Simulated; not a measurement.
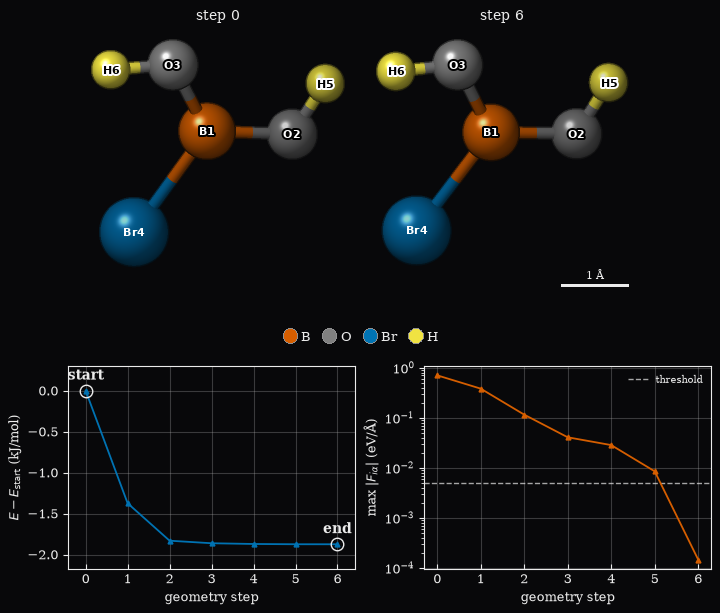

First and last geometry of a relaxation of BH2O2Br, with the history of the run. Style: ball-and-stick. Shown at a tilt.

It is one of the separated products of a reaction.

All numbers below come from RKS PBE0-D4/def2-TZVP. Settings: force threshold 0.005 eV/Å; at most 200 steps.

Q: What do the curves and the structures tell?

A: It converged. The largest moves after the best rigid fit, 0.038 Å, are those of Br4 and H6. Largest moves by element: Br 0.038 Å, H 0.037 Å, B 0.021 Å, O 0.010 Å. Near-neighbour distances that change, for instance: B1–Br4 1.965 → 1.936 Å, B1–O3 1.340 → 1.354 Å, O3–H6 0.969 → 0.960 Å. Bond angles that change, for instance: O2–B1–Br4 115.1° → 117.8°, B1–O3–H6 116.2° → 113.7°. Over 6 geometry steps the energy falls by 1.87 kJ/mol. The largest force component goes from 0.7 to 0.00015 eV/Å. The run took 8.5 s on 8 threads of Arm Neoverse V1, on a shared host.
